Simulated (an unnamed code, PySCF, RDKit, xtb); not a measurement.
# SiPNH4F: from the formula to a structure, part 2 of 3

Only the formula SiPNH4F is given (odd number of electrons). Aim: find the structure of lowest free energy at 298.15 K, then its properties.

xtb, the unnamed code and PySCF; isolated molecules. The steps go on from the part before.

### Step 6. Third filter: density-functional geometries

6 candidates are relaxed at B3LYP/6-31G* (chosen among the lowest in one piece). The first, c011b:

The input, input.yaml:

```yaml
crystal:
  periodic: [false, false, false]
  atoms:
    - {symbol: F, position_ang: [0.039608, -1.619359, -0.626595]}
    - {symbol: "N", position_ang: [-0.830041, -0.785832, 1.702910]}
    - {symbol: P, position_ang: [-1.950696, 0.905305, -0.698443]}
    - {symbol: Si, position_ang: [-1.305646, -1.075923, 0.084822]}
    - {symbol: H, position_ang: [-1.390162, -0.204878, 2.301721]}
    - {symbol: H, position_ang: [-0.372934, -1.512938, 2.226378]}
    - {symbol: H, position_ang: [-2.222897, -2.184405, -0.173632]}
    - {symbol: H, position_ang: [-1.944480, 0.484999, -2.024199]}
basis:
  gaussian:
    orbitals: 6-31G_st_-spherical.json
magnetization:
  spin_polarized: true
  initial_magnetization: 1
hamiltonian:
  xc: {name: B3LYP}
relax:
  f_tol: 0.003
```

The basis set 6-31G* is read from a file made from the Basis Set Exchange's data (not shown).

The run is started by

```
$ dft run input.yaml --threads 1 --pin off --max-ram 2610MiB --events-out events.jsonl --progress --plain --runs-dir runs
```

The log of the run (excerpt; [...] marks lines left out):

```text
Warning: RAYON_NUM_THREADS=1 ignored (pool sized by the plan → 1); use --threads N
[...]
Functional definition: B3LYP
  name "B3LYP"
[...]
779 factors; integrals over basis functions are off by at most 6.0e-4 eV
[...]
mean field -21439.51807098 eV, -787.8877568812 hartree, gradient 4.0e-5 eV, S^2 0.753250; 0 other end points of the search recorded, 0 dependent functions left out
[...]
Atom 3 at    -1.239698    -1.067115     0.081476 Å, force     0.001048    -0.001581    -0.000883 eV/Å
Atom 4 at    -0.675543    -0.042579     2.181330 Å, force     0.000239     0.000183     0.000689 eV/Å
Atom 5 at    -0.912761    -1.687061     2.371561 Å, force     0.000913    -0.000597     0.000176 eV/Å
Atom 6 at    -2.088126    -2.263657    -0.146427 Å, force    -0.000168     0.000251     0.000433 eV/Å
Atom 7 at    -2.003060     0.452616    -2.072773 Å, force     0.000007    -0.000004     0.000055 eV/Å
Dipole moment:     0.033022    -0.110895     0.323369 e Å
```

It took 46 s on 1 thread of AMD EPYC 9R45 (Zen 5), shared host.

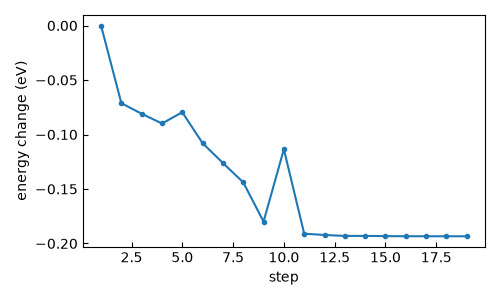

Energy along the run, all evaluated steps.

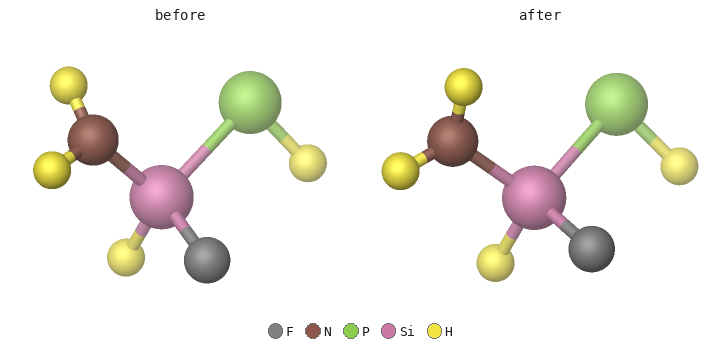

Before and after, at one scale.

After the run. Bond lengths: F1–Si4 1.626 Å, N2–Si4 1.717 Å, P3–Si4 2.260 Å, N2–H5 1.013 Å, N2–H6 1.013 Å, Si4–H7 1.484 Å, P3–H8 1.431 Å. Angles: F1–Si4–N2 114.4°, F1–Si4–P3 109.0°, N2–Si4–P3 106.8°, F1–Si4–H7 105.9°, N2–Si4–H7 107.0°, P3–Si4–H7 113.8°, Si4–N2–H5 121.2°, Si4–N2–H6 120.4°, Si4–P3–H8 93.3°, H5–N2–H6 111.2°.

### Step 7. Ranking at B3LYP/6-31G*

```
label     spin  r2SCAN-D4/def2-SVP (kcal/mol)  B3LYP/6-31G*, relaxed (kcal/mol)  time                   note
c011b  doublet                            0.0                               0.0  46 s                       
c120b  doublet                            5.4                               3.2  52 s                       
c120a  doublet                            4.1                               4.3  20 s                       
c823c  doublet                            6.7                              10.2  28 s                       
c257a  doublet                           15.1                              15.6  29 s                       
c257b  doublet                           15.4                              15.6  35 s  same minimum as c257a
```

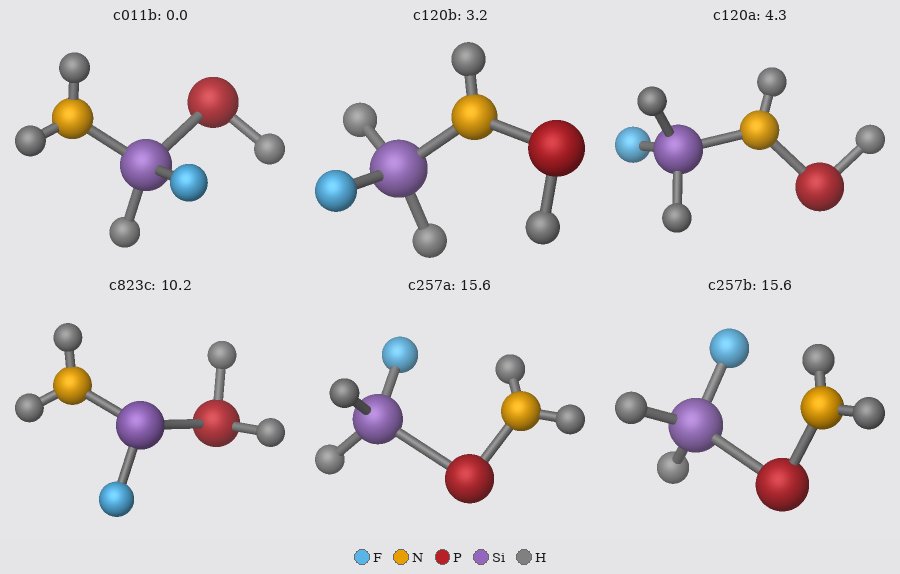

The relaxed structures, with energies at B3LYP/6-31G* in kcal/mol.

### Step 8. Vibrations and thermal terms

The lowest few in one piece go on as finalists (c823c, c257a drop out). Harmonic vibrations at B3LYP/6-31G* test each finalist and give the zero-point energy and the thermal terms. The first, c011b:

The input, input.yaml:

```yaml
crystal:
  periodic: [false, false, false]
  atoms:
    - {symbol: F, position_ang: [0.158216, -1.357010, -0.697232]}
    - {symbol: N, position_ang: [-1.079326, -0.880803, 1.780568]}
    - {symbol: P, position_ang: [-2.136951, 0.852578, -0.705541]}
    - {symbol: Si, position_ang: [-1.239698, -1.067115, 0.081476]}
    - {symbol: H, position_ang: [-0.675543, -0.042579, 2.181330]}
    - {symbol: H, position_ang: [-0.912761, -1.687061, 2.371561]}
    - {symbol: H, position_ang: [-2.088126, -2.263657, -0.146427]}
    - {symbol: H, position_ang: [-2.003060, 0.452616, -2.072773]}
basis:
  gaussian: {orbitals: 6-31G_st_-spherical.json}
total_charge: 0
magnetization: {spin_polarized: true, initial_magnetization: 1}
hamiltonian: {xc: {name: B3LYP}}
scf: {lower_state_search: off}
phonons: {}
```

The basis set 6-31G* is read from a file made from the Basis Set Exchange's data (not shown).

The run is started by

```
$ dft run input.yaml --threads 1 --pin off --max-ram 2610MiB --events-out events.jsonl --progress --plain --runs-dir runs
```

The log of the run (excerpt; [...] marks lines left out):

```text
Warning: RAYON_NUM_THREADS=1 ignored (pool sized by the plan → 1); use --threads N
[... 2 set-up lines as earlier in the session ...]
[...]
778 factors; integrals over basis functions are off by at most 5.7e-4 eV
[...]
mean field -21439.71146741 eV, -787.8948640690 hartree, gradient 6.9e-6 eV, S^2 0.753311; 0 other end points of the search recorded, 0 dependent functions left out
[...]
Atom 6 at    -2.088126    -2.263657    -0.146427 Å, force    -0.000192     0.000237     0.000430 eV/Å
Atom 7 at    -2.003060     0.452616    -2.072773 Å, force    -0.000012     0.000003     0.000051 eV/Å
Dipole moment:     0.033022    -0.110895     0.323375 e Å
Vibrations: 142.59 161.88 215.40 285.37 325.23 427.98 456.06 663.37 748.77 825.63 876.24 916.60 948.89 1627.05 2266.75 2373.49 3560.79 3653.31 cm⁻¹, zero-point energy 1.269313 eV
Checks for a lower state left out: stability, starts, cluster_reference, orbital_swaps, neighbouring_geometries, increment
```

Run time: 68 s. Hardware: 1 thread of AMD EPYC 9R45 (Zen 5), shared host.

### Step 9. Thermal terms of the finalists

At 298.15 K and 1 atm, ideal gas, rigid rotor and harmonic oscillator:

```csv
label,SMILES,spin,point group,lowest mode (cm⁻¹),zero-point (kcal/mol),G − E (kcal/mol)
c011b,N[Si@H](F)[PH],doublet,C1,143,29.3,9.6
c120b,F[SiH2]N[PH],doublet,C1,77,28.7,9.1
c120a,F[SiH2]N[PH],doublet,C1,78,28.4,8.7
```

Chiral structures get −RT ln 2 for their mirror image.

### Step 10. Energies at the top level

Single points at CCSD(T)/def2-SVP + MP2/def2-TZVPP - MP2/def2-SVP on the refined geometries decide the order.

c011b, CCSD(T)/def2-SVP:

The input, input.yaml:

```yaml
crystal:
  periodic: [false, false, false]
  atoms:
    - symbol: F
      position_ang: [0.158216, -1.357010, -0.697232]
    - symbol: "N"
      position_ang: [-1.079326, -0.880803, 1.780568]
    - symbol: P
      position_ang: [-2.136951, 0.852578, -0.705541]
    - symbol: Si
      position_ang: [-1.239698, -1.067115, 0.081476]
    - symbol: H
      position_ang: [-0.675543, -0.042579, 2.181330]
    - symbol: H
      position_ang: [-0.912761, -1.687061, 2.371561]
    - symbol: H
      position_ang: [-2.088126, -2.263657, -0.146427]
    - symbol: H
      position_ang: [-2.003060, 0.452616, -2.072773]
basis:
  gaussian: {orbitals: def2-SVP}
magnetization: {spin_polarized: true, initial_magnetization: 1}
correlation: {method: ccsd_t, frozen_orbitals: {P: 5, F: 1, H: 0, "N": 1, Si: 5}}
scf: {omitted_lower_state_checks: [cluster_reference]}
```

The run is started by

```
$ dft run input.yaml --threads 1 --pin off --max-ram 2610MiB --events-out events.jsonl --progress --plain --runs-dir runs
```

The log of the run (excerpt; [...] marks lines left out):

```text
Warning: RAYON_NUM_THREADS=1 ignored (pool sized by the plan → 1); use --threads N
Functional definition: HF
  name "HF"
[...]
803 factors; integrals over basis functions are off by at most 1.2e-3 eV
[...]
mean field -21378.47064595 eV, -785.6443053910 hartree, gradient 3.5e-6 eV, S^2 0.761923; 0 other end points of the search recorded, 0 dependent functions left out
12 core orbitals not correlated: weight in the atoms' cores, before any rotation towards them, 1.000 or more for the frozen orbitals, at most 0.000 for the correlated occupied ones
reference -21378.47064595 eV, -785.6443053910 hartree; 13, 12 occupied and 59, 60 virtual orbitals, 803 factors
second order -14.86328284 eV of doubles, -0.00000000 eV of singles
cycle   1  -15.52910334 eV  change   -6.7e-1 eV  update   9.2e-2
[...]
cycle  10  -16.02651619 eV  change    2.0e-5 eV  update   2.8e-5
perturbative correction -0.36120884 eV, -0.0132741801 hartree
Total energy: -21394.85837099 eV, -786.2465431779 hartree
Checks for a lower state left out: cluster_reference
```

Run time: 11 s. Hardware: 1 thread of AMD EPYC 9R45 (Zen 5), shared host.

### Step 11. c011b at MP2/def2-TZVPP

Edit input.yaml of step 10 so:

```diff
@@ -5,3 +5,3 @@
       position_ang: [0.158216, -1.357010, -0.697232]
-    - symbol: "N"
+    - symbol: N
       position_ang: [-1.079326, -0.880803, 1.780568]
@@ -20,5 +20,9 @@
 basis:
-  gaussian: {orbitals: def2-SVP}
-magnetization: {spin_polarized: true, initial_magnetization: 1}
-correlation: {method: ccsd_t, frozen_orbitals: {P: 5, F: 1, H: 0, "N": 1, Si: 5}}
-scf: {omitted_lower_state_checks: [cluster_reference]}
+  gaussian:
+    orbitals: def2-TZVPP
+magnetization:
+  spin_polarized: true
+  initial_magnetization: 1
+correlation:
+  method: mp2
+  frozen_orbitals: {P: 5, F: 1, H: 0, "N": 1, Si: 5}
```

The run is started by

```
$ dft run input.yaml --threads 1 --pin off --max-ram 2610MiB --events-out events.jsonl --progress --plain --runs-dir runs
```

The log of the run (excerpt; [...] marks lines left out):

```text
Warning: RAYON_NUM_THREADS=1 ignored (pool sized by the plan → 1); use --threads N
[... 2 set-up lines as earlier in the session ...]
[...]
1197 factors; integrals over basis functions are off by at most 1.3e-3 eV
[...]
mean field -21390.10709765 eV, -786.0719371034 hartree, gradient 4.6e-6 eV, S^2 0.767454; 0 other end points of the search recorded, 0 dependent functions left out
12 core orbitals not correlated: weight in the atoms' cores, before any rotation towards them, 1.000 or more for the frozen orbitals, at most 0.000 for the correlated occupied ones
reference -21390.10709765 eV, -786.0719371034 hartree; 13, 12 occupied and 177, 178 virtual orbitals, 1197 factors
second order -19.32572828 eV of doubles, -0.00000000 eV of singles
Total energy: -21409.43282593 eV, -786.7821445182 hartree
```

Run time: 5.7 s. Hardware: 1 thread of AMD EPYC 9R45 (Zen 5), shared host.

### Step 12. c120b at CCSD(T)/def2-SVP

The input, input.yaml:

```yaml
crystal:
  periodic: [false, false, false]
  atoms:
    - symbol: F
      position_ang: [-2.421106, 0.526051, 1.565917]
    - symbol: N
      position_ang: [-0.384004, -0.736092, 0.135648]
    - symbol: P
      position_ang: [0.268911, -2.238954, 0.706275]
    - symbol: Si
      position_ang: [-2.017435, -0.152214, 0.156365]
    - symbol: H
      position_ang: [-2.910592, -1.311404, -0.051942]
    - symbol: H
      position_ang: [-2.129442, 0.898428, -0.882876]
    - symbol: H
      position_ang: [0.337929, -0.076829, -0.142439]
    - symbol: H
      position_ang: [-1.008217, -2.822305, 0.977798]
basis:
  gaussian: {orbitals: def2-SVP}
total_charge: 0
magnetization: {spin_polarized: true, initial_magnetization: 1}
correlation: {method: ccsd_t, frozen_orbitals: {P: 5, F: 1, H: 0, "N": 1, Si: 5}}
scf: {omitted_lower_state_checks: [cluster_reference]}
```

The run is started by

```
$ dft run input.yaml --threads 1 --pin off --max-ram 2610MiB --events-out events.jsonl --progress --plain --runs-dir runs
```

The log of the run (excerpt; [...] marks lines left out):

```text
Warning: RAYON_NUM_THREADS=1 ignored (pool sized by the plan → 1); use --threads N
[... 2 set-up lines as earlier in the session ...]
[...]
803 factors; integrals over basis functions are off by at most 1.1e-3 eV
[...]
mean field -21378.29932199 eV, -785.6380093515 hartree, gradient 1.4e-6 eV, S^2 0.765087; 0 other end points of the search recorded, 0 dependent functions left out
12 core orbitals not correlated: weight in the atoms' cores, before any rotation towards them, 1.000 or more for the frozen orbitals, at most 0.000 for the correlated occupied ones
reference -21378.29932199 eV, -785.6380093515 hartree; 13, 12 occupied and 59, 60 virtual orbitals, 803 factors
second order -14.90571886 eV of doubles, -0.00000000 eV of singles
cycle   1  -15.50704564 eV  change   -6.0e-1 eV  update   9.9e-2
[...]
cycle  10  -16.06446255 eV  change    2.3e-5 eV  update   2.6e-5
perturbative correction -0.37577192 eV, -0.0138093634 hartree
Total energy: -21394.73955646 eV, -786.2421768248 hartree
Checks for a lower state left out: cluster_reference
```

Run time: 10 s. Hardware: 1 thread of AMD EPYC 9R45 (Zen 5), shared host.

### Step 13. Putting it together

Energies in kcal/mol from c011b; G adds the thermal terms to the CCSD(T)/def2-SVP + MP2/def2-TZVPP - MP2/def2-SVP energy. The columns left of the relaxed level are at the tight-binding geometries.

```
label          SMILES     spin  GFN2-xTB  HF/STO-3G  r2SCAN-D4/def2-SVP  B3LYP/6-31G*  HF/def2-SVP  MP2/def2-SVP  CCSD(T)/def2-SVP + MP2/def2-TZVPP - MP2/def2-SVP    G  share at equilibrium     T1
c011b  N[Si@H](F)[PH]  doublet       0.0        0.0                 0.0           0.0          0.0           0.0                                               0.0  0.0                99.4 %  0.012
c120b    F[SiH2]N[PH]  doublet     -17.8       -2.0                 5.4           3.2          4.0           3.0                                               3.6  3.2                 0.5 %  0.015
c120a    F[SiH2]N[PH]  doublet     -14.1       -3.3                 4.1           4.3          4.9           4.2                                               4.8  4.0                 0.1 %  0.015
```

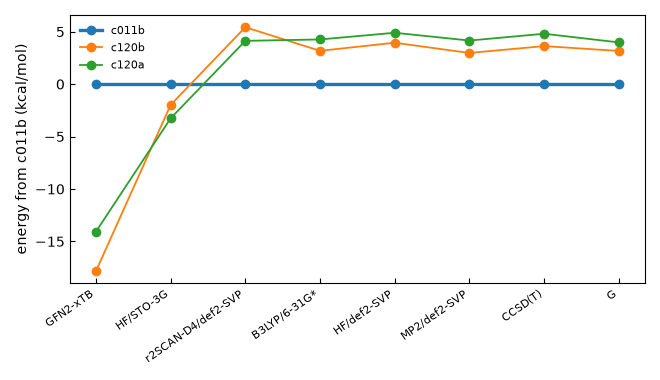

The finalists at each level, measured from c011b.

Lowest found: c011b, `N[Si@H](F)[PH]`, a doublet of point group C1. Bond lengths: F1–Si4 1.626 Å, N2–Si4 1.717 Å, P3–Si4 2.260 Å, N2–H5 1.013 Å, N2–H6 1.013 Å, Si4–H7 1.484 Å, P3–H8 1.431 Å. Angles: F1–Si4–N2 114.4°, F1–Si4–P3 109.0°, N2–Si4–P3 106.8°, F1–Si4–H7 105.9°, N2–Si4–H7 107.0°, P3–Si4–H7 113.8°, Si4–N2–H5 121.2°, Si4–N2–H6 120.4°, Si4–P3–H8 93.3°, H5–N2–H6 111.2°.

```xyz
8

F     0.1582   -1.3570   -0.6972
N    -1.0793   -0.8808    1.7806
P    -2.1370    0.8526   -0.7055
Si   -1.2397   -1.0671    0.0815
H    -0.6755   -0.0426    2.1813
H    -0.9128   -1.6871    2.3716
H    -2.0881   -2.2637   -0.1464
H    -2.0031    0.4526   -2.0728
```

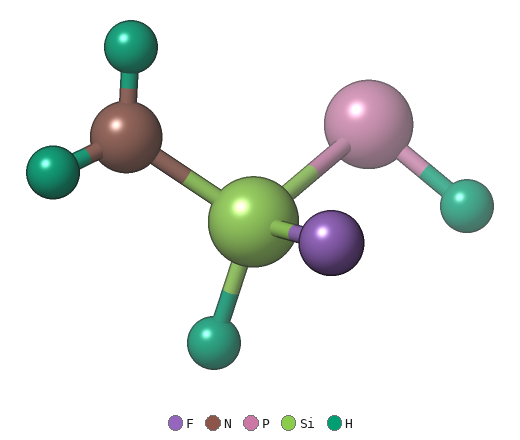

The lowest structure found, seen from a chosen angle (fluorine purple, nitrogen brown, phosphorus pink, silicon green, hydrogen teal).

(Part 2 of 3 ends here.)
